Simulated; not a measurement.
# CH3 on Al(111), fcc start, 2x2 cell: work function, bands and core levels, part 2 of 5

What would XPS and UPS show for CH3 on Al(111), fcc start, 2x2 cell?

DFT, PBE, plane-wave PAW, default files, scalar-relativistic.

So far, work function, upper face (eV): step 2 (the clean face) 4.02.

### Step 3. Relaxing the atoms

System of this step: Al16H3C. The cell holds 20 atoms: 3 H, 1 C and 16 Al. Its edges and angles: a = 5.713 Å, b = 5.713 Å, c = 23.607 Å, α = 90.0°, β = 90.0°, γ = 60.0°. It derives from Al. How the cell was made: adsorbate; added: CH3; site: fcc; coverage 0.25 monolayer; cell: 2x2; on one face. Regions: ad, 4 atoms (3 H and 1 C); L1, 4 atoms (4 Al); L2, 4 atoms (4 Al); L3, 4 atoms (4 Al); rest, 4 atoms (4 Al). Vacuum lies along c.

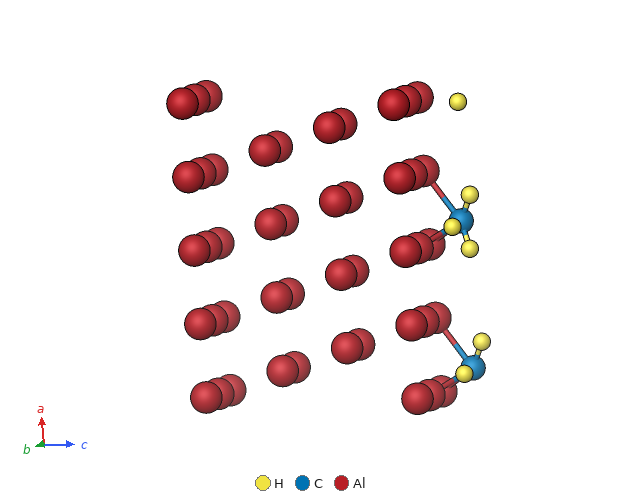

The cell of this step (hydrogen yellow, carbon blue, aluminium red). Bonds to atoms that aren't drawn are left out. 2×1×1 cells are drawn. Some periodic images of atoms are drawn too.

Levels and vacuum steps follow bond lengths, so the atoms are relaxed first. 8 atoms are held to stand for the bulk. A dipole correction cancels the field between unlike faces.

The input, input.yaml:

```yaml
crystal:
  lattice:
    - [5.713422792, 0.0, 0.0]
    - [2.856711396, 4.9479692804, 0.0]
    - [0.0, 0.0, 23.6074852626]
  atoms:
    - { symbol: H, position: [0.348438068, 0.166666667, 0.682304154] }
    - { symbol: H, position: [0.989722542, 0.346538438, 0.682304154] }
    - { symbol: H, position: [0.170544646, 0.986794895, 0.682304154] }
    - { symbol: C, position: [0.169903015, 0.166666667, 0.667054753] }
    - { symbol: Al, position: [0.0, 0.0, 0.614105446] }
    - { symbol: Al, position: [0.5, 0.0, 0.614105446] }
    - { symbol: Al, position: [0.0, 0.5, 0.614105446] }
    - { symbol: Al, position: [0.5, 0.5, 0.614105446] }
    - { symbol: Al, position: [0.833333333, 0.333333333, 0.515302246] }
    - { symbol: Al, position: [0.333333333, 0.333333333, 0.515302246] }
    - { symbol: Al, position: [0.833333333, 0.833333333, 0.515302246] }
    - { symbol: Al, position: [0.333333333, 0.833333333, 0.515302246] }
    - { symbol: Al, position: [0.166666667, 0.166666667, 0.416499046] }
    - { symbol: Al, position: [0.666666667, 0.166666667, 0.416499046] }
    - { symbol: Al, position: [0.166666667, 0.666666667, 0.416499046] }
    - { symbol: Al, position: [0.666666667, 0.666666667, 0.416499046] }
    - { symbol: Al, position: [0.0, 0.0, 0.317695846] }
    - { symbol: Al, position: [0.5, 0.0, 0.317695846] }
    - { symbol: Al, position: [0.0, 0.5, 0.317695846] }
    - { symbol: Al, position: [0.5, 0.5, 0.317695846] }
kpoints:
  mp_grid: { grid: [6, 6, 1] }
scf:
  occupations: { method: fermi_dirac, width: 0.05 }
  n_extra_bands: 16
hamiltonian:
  xc: pbe
  pseudopotentials: { kind: paw }
output:
  forces: true
  write_potential: true
  volumetric_format: []
efield:
  axis: 3
  dipole_correction: true
relax:
  f_tol: 0.03
  max_steps: 45
  constraints: [{ sites: [12, 13, 14, 15, 16, 17, 18, 19] }]
```

Run with:

```
> dft run input.yaml --threads 4 --pin off --max-ram 12288MiB --backend cpu --events-out ev --progress --plain --runs-dir out
```

Numbers of over 12 decimals in the logs are rounded to 6 here.

Output:

```text
[...]
Crystal: 20 atoms, lattice volume = 667.380 Å³
Basis set: ecut = 420 eV, 13123 PW (Γ), exchange–correlation on 80×80×320 points (8 copies of the dense FFT grid, shifted against one another)
Bands: 44, of which v1, the nominal top of the filled ones, is band 28 counted from 1 (27 counted from 0)
Symmetry: 1 space group operations
[...]
k-points: 20 of 36 (time reversal used)
[...]
SCF iter   1: F=—  HF=-8893.875093 eV  |F-HF|=—  |Δ(HF+E_count)|=         —  Δρ=2.51e-3  dr2=1.04e-1  ethr=1.77e-3  p=0.087 e·Å  D=2.35e-2 V/Å  ΔV_dip=-0.55 eV  dr2_dipole=2.89e-2  V_vac-E_F(+/−)=3.38/3.94 eV  ⟨swp⟩=13.1  Hψ=6105  notcnv=0  defer=40
[...]
SCF iter   6: F=-8893.861525 eV  HF=-8893.861527 eV  |F-HF|=2.08e-6  |Δ(HF+E_count)|=   4.09e-6  Δρ=8.99e-6  dr2=2.68e-6  ethr=4.09e-8  p=0.186 e·Å  D=5.03e-2 V/Å  ΔV_dip=-1.19 eV  dr2_dipole=7.78e-7  V_vac-E_F(+/−)=2.90/4.09 eV  ⟨swp⟩=13.2  Hψ=7075  notcnv=0
SCF 1 converged in 6 iterations: F = -8893.861525 eV  dr2 = 2.68e-6
  Residual-converged pass: ⟨swp⟩=1.0  Hψ=960  notcnv=0  max |occ|·‖R‖ = 7.1e-9 eV (tolerance 1.0e-8 eV)  dr2=2.68e-6  dr2_onsite=7.61e-9  max |Δocc| = 1.1e-10
[...]
relax step   1: F+E_penalty+E_count = -8893.86152513 eV  Δ(F+E_penalty+E_count) = +0.000e0 eV  max|allowed force component| = 1.767e0 eV/Å  Δτ_max = 0.0000 Å  (6 SCF iters, dr2 threshold 2.25e-5 eV, accepted)
[...]
SCF iter   5: F=-8894.747286 eV  HF=-8894.747305 eV  |F-HF|=1.95e-5  |Δ(HF+E_count)|=   1.52e-5  Δρ=3.02e-5  dr2=2.42e-5  ethr=1.82e-7  p=0.195 e·Å  D=5.29e-2 V/Å  ΔV_dip=-1.25 eV  dr2_dipole=9.07e-6  V_vac-E_F(+/−)=2.80/4.05 eV  ⟨swp⟩=12.4  Hψ=7952  notcnv=0
SCF 2 converged in 5 iterations: F = -8894.747286 eV  dr2 = 2.42e-5
[...]
relax step   2: F+E_penalty+E_count = -8894.74728588 eV  Δ(F+E_penalty+E_count) = -8.858e-1 eV  max|allowed force component| = 1.332e0 eV/Å  Δτ_max = 0.1924 Å  (5 SCF iters, dr2 threshold 1.00e-4 eV, accepted)
[...]
SCF iter   5: F=-8895.180097 eV  HF=-8895.180176 eV  |F-HF|=7.90e-5  |Δ(HF+E_count)|=   4.41e-6  Δρ=4.16e-5  dr2=8.10e-5  ethr=1.82e-7  p=0.172 e·Å  D=4.65e-2 V/Å  ΔV_dip=-1.10 eV  dr2_dipole=2.14e-5  V_vac-E_F(+/−)=2.91/4.01 eV  ⟨swp⟩=12.2  Hψ=8158  notcnv=0
SCF 3 converged in 5 iterations: F = -8895.180097 eV  dr2 = 8.10e-5
[...]
relax step   3: F+E_penalty+E_count = -8895.18009680 eV  Δ(F+E_penalty+E_count) = -4.328e-1 eV  max|allowed force component| = 1.233e0 eV/Å  Δτ_max = 0.1948 Å  (5 SCF iters, dr2 threshold 1.00e-4 eV, accepted)
[... from here on, the SCF cycles and remarks between the steps are left out ...]
relax step   4: F+E_penalty+E_count = -8895.31467513 eV  Δ(F+E_penalty+E_count) = -1.346e-1 eV  max|allowed force component| = 3.890e-1 eV/Å  Δτ_max = 0.2000 Å  (5 SCF iters, dr2 threshold 1.00e-4 eV, accepted)
relax step   5: F+E_penalty+E_count = -8895.37994715 eV  Δ(F+E_penalty+E_count) = -6.527e-2 eV  max|allowed force component| = 2.320e-1 eV/Å  Δτ_max = 0.2000 Å  (5 SCF iters, dr2 threshold 1.51e-5 eV, accepted)
relax step   6: F+E_penalty+E_count = -8895.49124869 eV  Δ(F+E_penalty+E_count) = -1.113e-1 eV  max|allowed force component| = 4.092e-1 eV/Å  Δτ_max = 0.2000 Å  (6 SCF iters, dr2 threshold 5.36e-6 eV, accepted)
relax step   7: F+E_penalty+E_count = -8895.67370533 eV  Δ(F+E_penalty+E_count) = -1.825e-1 eV  max|allowed force component| = 4.285e-1 eV/Å  Δτ_max = 0.1920 Å  (5 SCF iters, dr2 threshold 5.96e-5 eV, accepted)
relax step   8: F+E_penalty+E_count = -8895.87014252 eV  Δ(F+E_penalty+E_count) = -1.964e-1 eV  max|allowed force component| = 2.717e-1 eV/Å  Δτ_max = 0.1930 Å  (5 SCF iters, dr2 threshold 1.00e-4 eV, accepted)
relax step   9: F+E_penalty+E_count = -8896.01217309 eV  Δ(F+E_penalty+E_count) = -1.420e-1 eV  max|allowed force component| = 5.346e-1 eV/Å  Δτ_max = 0.1951 Å  (5 SCF iters, dr2 threshold 2.97e-5 eV, accepted)
relax step  10: F+E_penalty+E_count = -8896.08728751 eV  Δ(F+E_penalty+E_count) = -7.511e-2 eV  max|allowed force component| = 2.343e-1 eV/Å  Δτ_max = 0.1947 Å  (5 SCF iters, dr2 threshold 1.00e-4 eV, accepted)
relax step  11: F+E_penalty+E_count = -8896.15378713 eV  Δ(F+E_penalty+E_count) = -6.650e-2 eV  max|allowed force component| = 1.111e-1 eV/Å  Δτ_max = 0.2000 Å  (6 SCF iters, dr2 threshold 1.06e-5 eV, accepted)
relax step  12: F+E_penalty+E_count = -8896.19868420 eV  Δ(F+E_penalty+E_count) = -4.490e-2 eV  max|allowed force component| = 7.599e-2 eV/Å  Δτ_max = 0.2000 Å  (6 SCF iters, dr2 threshold 2.37e-6 eV, accepted)
relax step  13: F+E_penalty+E_count = -8896.22713923 eV  Δ(F+E_penalty+E_count) = -2.846e-2 eV  max|allowed force component| = 6.122e-2 eV/Å  Δτ_max = 0.2000 Å  (6 SCF iters, dr2 threshold 1.30e-6 eV, accepted)
relax step  14: F+E_penalty+E_count = -8896.24520743 eV  Δ(F+E_penalty+E_count) = -1.807e-2 eV  max|allowed force component| = 9.535e-2 eV/Å  Δτ_max = 0.1926 Å  (6 SCF iters, dr2 threshold 1.75e-6 eV, accepted)
relax step  15: F+E_penalty+E_count = -8896.25465753 eV  Δ(F+E_penalty+E_count) = -9.450e-3 eV  max|allowed force component| = 1.076e-1 eV/Å  Δτ_max = 0.1940 Å  (6 SCF iters, dr2 threshold 5.90e-6 eV, accepted)
relax step  16: F+E_penalty+E_count = -8896.25657663 eV  Δ(F+E_penalty+E_count) = -1.919e-3 eV  max|allowed force component| = 8.692e-2 eV/Å  Δτ_max = 0.1425 Å  (5 SCF iters, dr2 threshold 1.16e-5 eV, accepted)
relax step  17: F+E_penalty+E_count = -8896.25766557 eV  Δ(F+E_penalty+E_count) = -1.089e-3 eV  max|allowed force component| = 3.172e-2 eV/Å  Δτ_max = 0.0344 Å  (4 SCF iters, dr2 threshold 4.93e-6 eV, accepted)
SCF iter   1: F=—  HF=-8896.258080 eV  |F-HF|=—  |Δ(HF+E_count)|=         —  Δρ=6.75e-4  dr2=1.17e-3  ethr=2.97e-5  p=-0.054 e·Å  D=-1.48e-2 V/Å  ΔV_dip=0.35 eV  dr2_dipole=4.32e-6  V_vac-E_F(+/−)=4.26/3.91 eV  ⟨swp⟩=2.0  Hψ=2008  notcnv=0  defer=71
[...]
SCF iter   6: F=-8896.257778 eV  HF=-8896.257778 eV  |F-HF|=2.23e-9  |Δ(HF+E_count)|=   2.99e-8  Δρ=7.21e-7  dr2=4.70e-9  ethr=1.82e-10  p=-0.055 e·Å  D=-1.48e-2 V/Å  ΔV_dip=0.35 eV  dr2_dipole=8.94e-11  V_vac-E_F(+/−)=4.26/3.91 eV  ⟨swp⟩=10.6  Hψ=5946  notcnv=0
SCF 18 converged in 6 iterations: F = -8896.257778 eV  dr2 = 4.70e-9
relax step  18: F+E_penalty+E_count = -8896.25777776 eV  Δ(F+E_penalty+E_count) = -1.122e-4 eV  max|allowed force component| = 2.601e-2 eV/Å  Δτ_max = 0.0171 Å  (6 SCF iters, accepted)
NSCF: frozen V_eff on 20 k-points
[...]
WARN: The output density's exchange-correlation potential varies sharply where the density is thin. Do not read a vacuum level from v_tot or v_xc, or from such a field of the output density. On a cell that repeats whose density bears no net charge and no dipole along the vacuum's axis use v_es (v_loc + v_h of the components); under efield.dipole_correction with no amplitude use v_es + v_field, which holds any externa [...]
SCF converged after 6 iterations
Free energy (F): -8896.257778 eV
[...]
Internal energy: -8896.207587 eV  (E = F + TS)
E sigma→0 (E₀):  -8896.232682 eV
Entropy (-TS):   -0.050191 eV (-2.510 meV/atom)
Fermi energy:    0.937510 eV
Dipole field:    D = -0.014806 V/Å  (p = -0.054609 e·Å, saw-weighted, corrected)
Work function:   Φ+ = 4.2627 eV   Φ− = 3.9132 eV
[...]
--- Forces (eV/Å), atoms counted from 1 ---
  atom   1  H      0.00304201    -0.00180930     0.00763647
  atom   2  H     -0.00009325     0.00501789     0.00897103
  atom   3  H     -0.00126346     0.00390289     0.00619122
  atom   4  C     -0.00134452    -0.00758491    -0.02601383
  atom   5  Al     0.00213729    -0.00271155    -0.00058027
  atom   6  Al    -0.00398225     0.00471100     0.00187463
  atom   7  Al     0.00002351     0.00137380     0.00020849
  atom   8  Al     0.00199536    -0.00332631     0.00037302
  atom   9  Al     0.00037933     0.00053518    -0.00018864
  atom  10  Al    -0.00189986    -0.00027271     0.00100013
  atom  11  Al     0.00174855    -0.00168281    -0.00010543
  atom  12  Al     0.00042882    -0.00021165    -0.00004277
  atom  13  Al     0.03312531    -0.01885811    -0.09716903
  atom  14  Al    -0.03305968    -0.01983802    -0.09730713
  atom  15  Al    -0.00083738     0.00116520     0.11691375
  atom  16  Al    -0.00015763     0.03923527    -0.09647564
  atom  17  Al    -0.00019065     0.00274207     0.04075342
  atom  18  Al     0.00000865     0.00002523     0.05238893
  atom  19  Al    -0.00250047    -0.00110357     0.04073238
  atom  20  Al     0.00244595    -0.00131477     0.04081835
  max |Σ_I F_I| component: 2.09e-5 eV/Å
--- Band table (eV; the first three rows and the last of 20) ---
  k-point 0: bands = [... 24 lower, -0.9835, -0.9829, -0.4620, 0.6845, 0.8843, 0.8845, 1.0628, 1.0634, ... 12 higher]
  k-point 1: bands = [... 24 lower, -0.3922, -0.1930, -0.0115, 0.2957, 0.4501, 0.8499, 1.0761, 1.6510, ... 12 higher]
  k-point 2: bands = [... 24 lower, 0.0247, 0.2723, 0.6494, 1.2605, 1.2690, 1.4650, 1.7058, 1.8497, ... 12 higher]
  k-point 19: bands = [... 24 lower, 0.3824, 0.4848, 1.2928, 1.3593, 1.5742, 1.5917, 1.9102, 1.9905, ... 12 higher]
--- Relaxed structure (18 steps of the walk, 18 accepted, 0 SCFs on fresh bases) ---
  F+E_penalty+E_count = -8896.25777776 eV   max|allowed force component| = 2.601e-2 eV/Å
  atoms:
    - { symbol: H, position: [0.707328, -0.090361, 0.733993] }
    - { symbol: H, position: [1.383129, 0.207222, 0.733932] }
    - { symbol: H, position: [0.409841, 0.882909, 0.733960] }
    - { symbol: C, position: [0.500117, -7.312164254347588e-5, 0.717524] }
    - { symbol: Al, position: [-0.00126167, 0.00288093, 0.608288] }
    - { symbol: Al, position: [0.500590, -0.000472541, 0.632087] }
    - { symbol: Al, position: [-0.00134199, 0.498665, 0.608266] }
    - { symbol: Al, position: [0.502361, 0.498681, 0.608265] }
    - { symbol: Al, position: [0.833223, 0.333440, 0.511301] }
    - { symbol: Al, position: [0.337507, 0.324883, 0.513675] }
    - { symbol: Al, position: [0.824459, 0.837883, 0.513723] }
    - { symbol: Al, position: [0.337524, 0.837743, 0.513701] }
    - { symbol: Al, position: [0.166666667, 0.166666667, 0.416499046] }
    - { symbol: Al, position: [0.666667, 0.166666667, 0.416499046] }
    - { symbol: Al, position: [0.166667, 0.666666667, 0.416499046] }
    - { symbol: Al, position: [0.666667, 0.666666667, 0.416499046] }
    - { symbol: Al, position: [0.0, 0.0, 0.317695846] }
    - { symbol: Al, position: [0.500000, 0.0, 0.317695846] }
    - { symbol: Al, position: [-2.7755575615628914e-17, 0.5, 0.317695846] }
    - { symbol: Al, position: [0.5, 0.5, 0.317695846] }
```

Wall time 1.9 min (4 threads of Intel Xeon Platinum 8559C (Emerald Rapids), shared host); peak memory 1.3 GiB.

Relaxation path:

```csv
step,energy less that of the first step (eV),largest force component (eV/Å)
1,0.0000,1.7667
2,-0.8858,1.3316
3,-1.3186,1.2333
4,-1.4531,0.3890
5,-1.5184,0.2320
6,-1.6297,0.4092
7,-1.8122,0.4285
8,-2.0086,0.2717
9,-2.1506,0.5346
10,-2.2258,0.2343
11,-2.2923,0.1111
12,-2.3372,0.0760
13,-2.3656,0.0612
14,-2.3837,0.0953
15,-2.3931,0.1076
16,-2.3951,0.0869
17,-2.3961,0.0317
18,-2.3963,0.0260
```

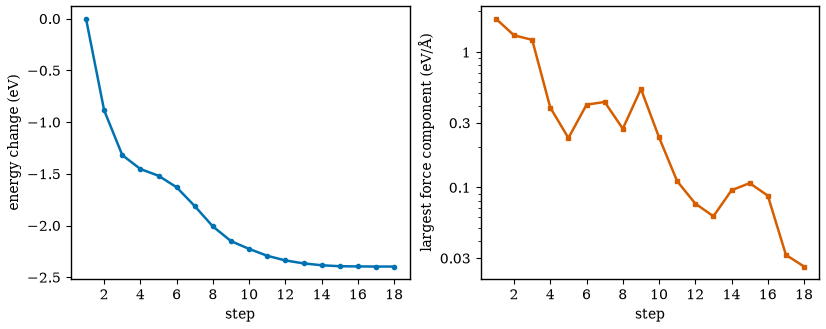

Energy and largest force along the relaxation.

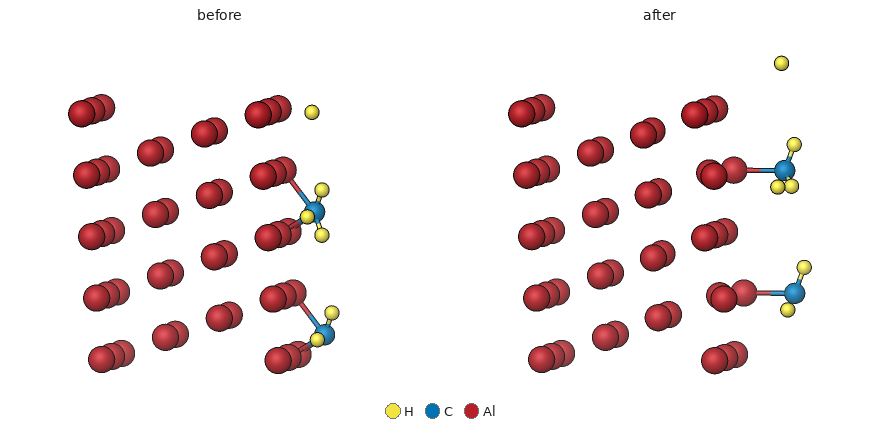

The structure before and after the relaxation, drawn at the same scale. Bonds to atoms that aren't drawn are left out.

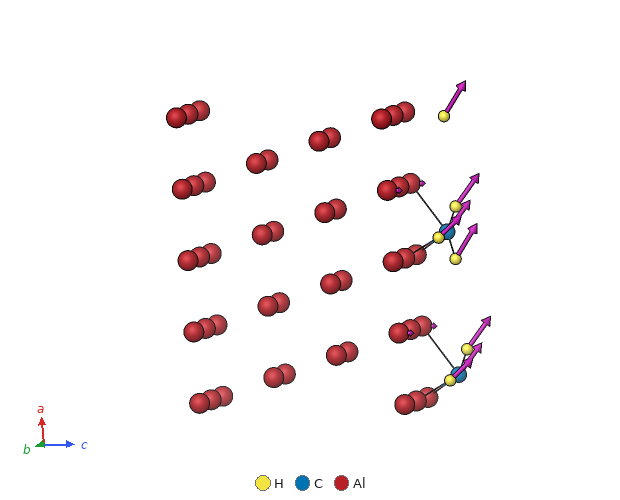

Displacements in the relaxation, scaled; the longest in the cell stands for 2.32 Å. Bonds to atoms that aren't drawn are left out. 2×1×1 cells are drawn. Some periodic images of atoms are drawn too.

The atoms that moved most (Å):

```csv
atom,dx,dy,dz,length
H2,1.850,-0.689,1.219,2.320
H1,1.316,-1.272,1.220,2.200
C4,1.410,-0.825,1.191,2.022
H3,1.070,-0.514,1.219,1.702
Al6,0.002,-0.002,0.424,0.425
Al7,-0.011,-0.007,-0.138,0.138
Al8,0.010,-0.007,-0.138,0.138
Al5,0.001,0.014,-0.137,0.138
```

The relaxed structure:

```cif
data_structure
_symmetry_space_group_name_H-M 'P 1'
_symmetry_Int_Tables_number 1
_cell_length_a 5.7134
_cell_length_b 5.7134
_cell_length_c 23.6075
_cell_angle_alpha 90.000
_cell_angle_beta 90.000
_cell_angle_gamma 60.000
_cell_volume 667.38
loop_
_atom_site_label
_atom_site_type_symbol
_atom_site_fract_x
_atom_site_fract_y
_atom_site_fract_z
_atom_site_occupancy
H1 H 0.70733 0.90964 0.73399 1
H2 H 0.38313 0.20722 0.73393 1
H3 H 0.40984 0.88291 0.73396 1
C4 C 0.50012 0.99993 0.71752 1
Al5 Al 0.99874 0.00288 0.60829 1
Al6 Al 0.50059 0.99953 0.63209 1
Al7 Al 0.99866 0.49867 0.60827 1
Al8 Al 0.50236 0.49868 0.60827 1
Al9 Al 0.83322 0.33344 0.51130 1
Al10 Al 0.33751 0.32488 0.51368 1
Al11 Al 0.82446 0.83788 0.51372 1
Al12 Al 0.33752 0.83774 0.51370 1
Al13 Al 0.16667 0.16667 0.41650 1
Al14 Al 0.66667 0.16667 0.41650 1
Al15 Al 0.16667 0.66667 0.41650 1
Al16 Al 0.66667 0.66667 0.41650 1
Al17 Al 0.00000 0.00000 0.31770 1
Al18 Al 0.50000 0.00000 0.31770 1
Al19 Al 0.00000 0.50000 0.31770 1
Al20 Al 0.50000 0.50000 0.31770 1
```

This step gave:

```yaml
free_energy: -8896.2578 eV
energy_at_zero_smearing: -8896.2327 eV
smearing_term_ts: 0.05019 eV
fermi_energy: 0.9375 eV
symmetry_operations: 1
work_function_upper_face: 4.258 eV
work_function_lower_face: 3.913 eV
```

The relaxation ends 120 meV an atom lower, with a largest force component of 0.026 eV/Å on the free atoms. Between step 2 and this run (20 atoms) the value for the work function, upper face moves from 4.02 eV to 4.26 eV (+6 %).

(Part 2 of 5 ends here.)

[Logs are printed without paths, hosts, clocks, repeated set-up lines and the standing remarks that a program may print on its own settings, such as how far it seeks lower states.]

[Hosts, paths, dates, database ids (printed as entryN), source tags and the programs' standing remarks are cut or masked in the printed files.]

[Maps of the electrostatic potential energy from the program leave out the sawtooth potential of an applied field or a dipole correction, so their vacuum need not be flat; work functions include it.]
